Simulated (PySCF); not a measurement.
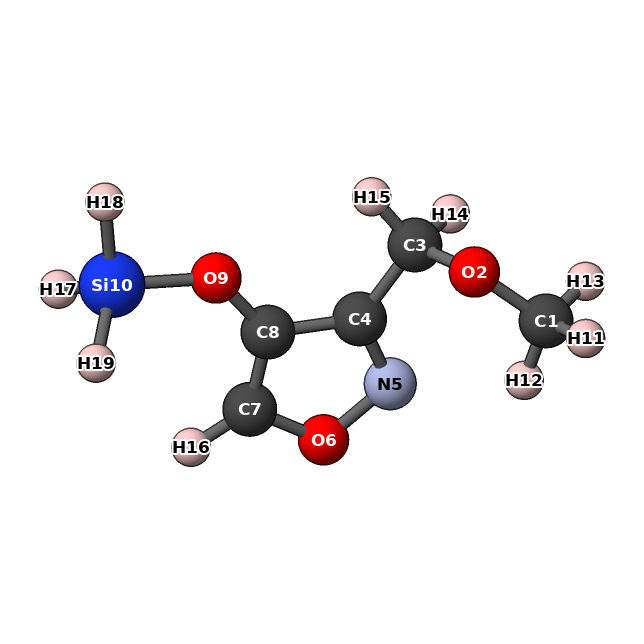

The computed structure is the end point of a GFN2-xTB optimisation. No frequency run is at hand to confirm it as a minimum. Method: GIAO PBE0/pcSseg-1 NMR shielding, non-relativistic, gas phase (PySCF 2.14.0). Principal shieldings σ11 ≤ σ22 ≤ σ33, span Ω = σ33 − σ11, skew κ = 3(σiso − σ22)/Ω.

Give the shielding tensors of the N atoms.

```json
{"atom": "N5", "σ11": "−379.9", "σ22": "−133.9", "σ33": "76.6", "σiso": "−145.7", "Ω": "456.5", "κ": "−0.08"}
```

Shieldings and span in ppm.

The geometry is semi-empirical. Around Si such bond lengths and angles can be off by a tenth of an ångström or more and by several degrees, and values that hang on the shape move with them.

The PBE0/pcSseg-1 NMR shielding run behind this (19 atoms in its input) took 1.7 min of wall time on one thread of Arm Neoverse N1, with a peak memory of 1.1 GiB. The host was shared with other jobs.
